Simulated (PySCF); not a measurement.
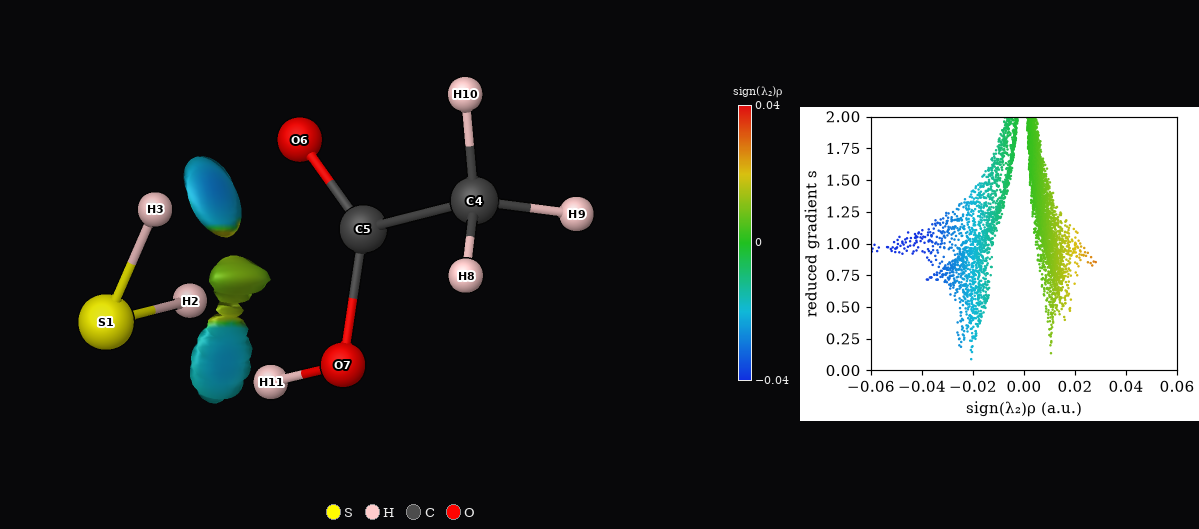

Figure. C$_{2}$H$_{6}$O$_{2}$S, SMILES `S.CC(=O)O`. Non-covalent interaction surfaces between the fragments (reduced density gradient s = 0.5, coloured by sign(λ₂)ρ in a.u.; trimmed to the region between the fragments where ρ is under 0.06 a.u.). Fragment A: H2S (atoms 1–3); fragment B: H4C2O2. The plot gives s against sign(λ₂)ρ for grid points between the fragments.

Computed with PySCF, B3LYP/def2-TZVP, geometry: GFN2-xTB. GFN2-xTB bond lengths at metals and heavier atoms can be off by up to 0.1 Å and shapes distorted, which carries into these values.

Cartesian coordinates (Å):

```
S1      -2.4114    0.0312   -0.0544
H2      -2.5642   -0.2149    1.2408
H3      -1.4129   -0.8509   -0.1598
C4       2.7208   -0.0315    0.0428
C5       1.2224   -0.0833   -0.0178
O6       0.5693   -1.0993   -0.0458
O7       0.6757    1.1262   -0.0202
H8       3.0869    0.7828   -0.5753
H9       3.0181    0.1600    1.0723
H10      3.1384   -0.9808   -0.2772
H11     -0.3036    1.0786   -0.0527
```

Question: Interpret the surfaces between the fragments.

Answer: Bond critical points between the fragments: H3···O6, hydrogen bond, 2.00 Å, ρ = 0.025 a.u.; S1···H11, hydrogen bond, 2.35 Å, ρ = 0.021 a.u. The strongest appears blue (attractive, sign(λ₂)ρ well below zero). Several contacts close a ring, whose ring point adds a part with positive λ₂ between them. The pose is a local one from a semi-empirical search, not shown to be the most stable.

Question: How strongly are they bound?

Answer: The counterpoise-corrected interaction energy of the frozen fragments is −3.3 kcal/mol without dispersion correction and −5.7 kcal/mol with D3(BJ). The pair geometry is semi-empirical, not a minimum at this level.

Timing: the PySCF run behind this (11 atoms in its input) took 80 s of wall time on one thread of Arm Neoverse V1. The host was shared with other jobs, which can slow a run.
